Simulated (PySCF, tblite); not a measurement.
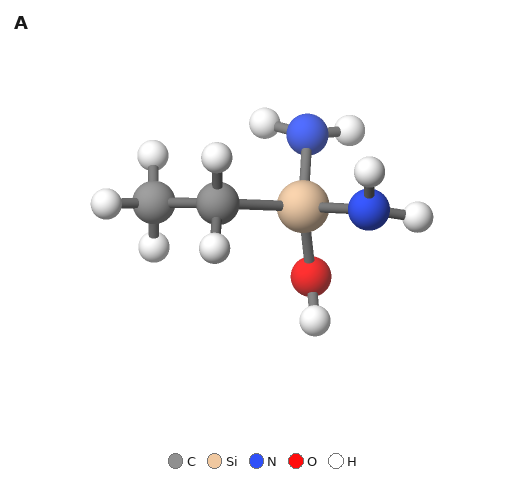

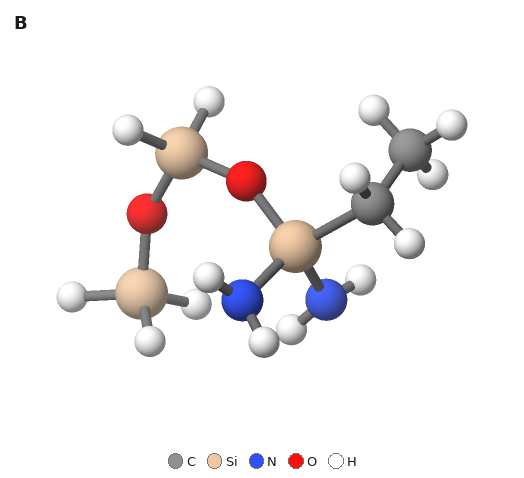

Two related species, optimised with GFN2-xTB; properties computed with PySCF 2.14.0. Both: charge 0, singlet.

Identify both.

Answer. A is C2H10N2OSi (CC[Si](N)(N)O), B is C2H14N2O2Si3 (CC[Si](N)(N)O[SiH2]O[SiH3]).

Compare them. With PBE0/pcSseg-1: dipole moment (D), HOMO–LUMO gap (eV), HOMO energy (Kohn–Sham orbital) (eV).

| quantity | A | B |
| --- | --- | --- |
| dipole moment (D) | 0.63 | 1.11 |
| HOMO–LUMO gap (eV) | 8.13 | 7.70 |
| HOMO energy (Kohn–Sham orbital) (eV) | −7.14 | −7.26 |

Each is one conformer, and GFN2-xTB frequency runs at these geometries show minima.

The geometry is semi-empirical. Around Si such bond lengths and angles can be off by a tenth of an ångström or more and by several degrees, and values that hang on the shape move with them.
